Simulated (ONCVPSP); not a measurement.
Al, optimised norm-conserving Vanderbilt (ONCV), made with ONCVPSP 4.0.1 (PBEsol, scalar-relativistic). Core [Ne], reference 3s2 (charge +1). Waves: 3s: rc 1.85 bohr, ncon 3, nbas 8, qcut 2.8 1/bohr, 2 projectors, debl 2.9 Ha; p scattering state at 0.2 Ha: rc 1.60 bohr, ncon 4, nbas 7, qcut 6 1/bohr, 2 projectors, debl 3.3 Ha. Local part: polynomial inside 1.55 bohr (lpopt 5, dvloc0 0 Ha). Core correction: none.

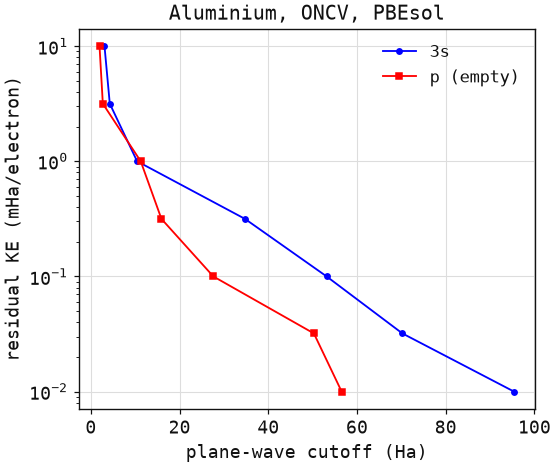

Residual kinetic energy of the pseudo-waves (the first of each channel, and further valence shells) beyond the plane-wave cutoff, as the generator prints it.

Which cutoffs does the potential need for its occupied states?

10 Ha for 1 mHa and 53 Ha for 0.1 mHa per electron. The first is set by 3s.

At which cutoff does each wave reach 1 mHa per electron?

p (empty): 11 Ha; 3s: 10 Ha.

Timing: the ONCVPSP run behind this took 2.6 s of wall time on one thread (processor not recorded).
